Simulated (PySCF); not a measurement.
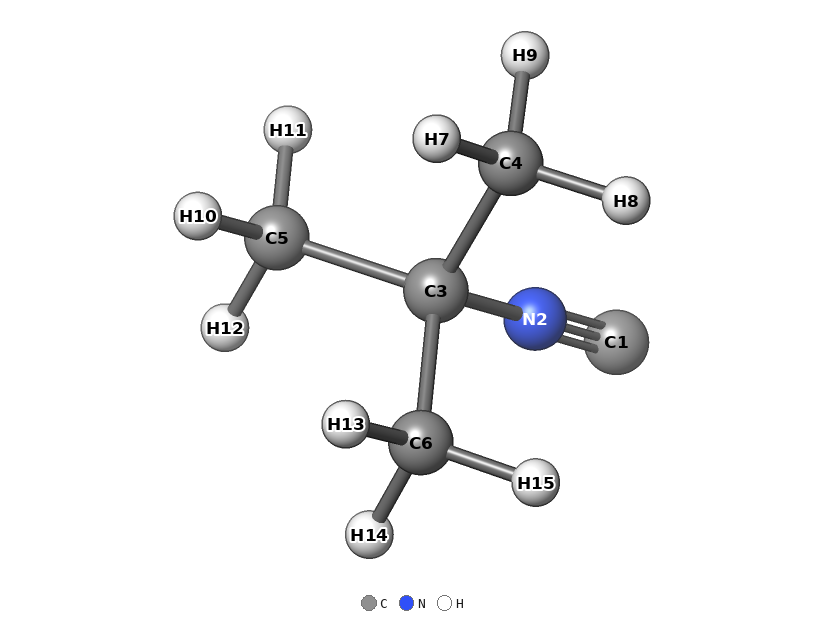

Atoms carry their numbers in the input. The geometry was computed by an optimisation with PBE0-D3(BJ)/def2-SVP. No frequency run is at hand to confirm it as a minimum.

Estimate the angles C1–N2–C3, N2–C3–C4, C4–C3–C5, C3–C4–H7, C3–C4–H8.

```csv
angle,degrees
C1–N2–C3,179.9
N2–C3–C4,108.2
C4–C3–C5,110.7
C3–C4–H7,109.8
C3–C4–H8,110.7
```

The PBE0-D3(BJ)/def2-SVP geometry optimisation behind this (15 atoms in its input) needed 55 s (wall time) on one thread of Intel Xeon Platinum 8375C, with a peak memory of 0.56 GiB. The host was shared with other jobs.
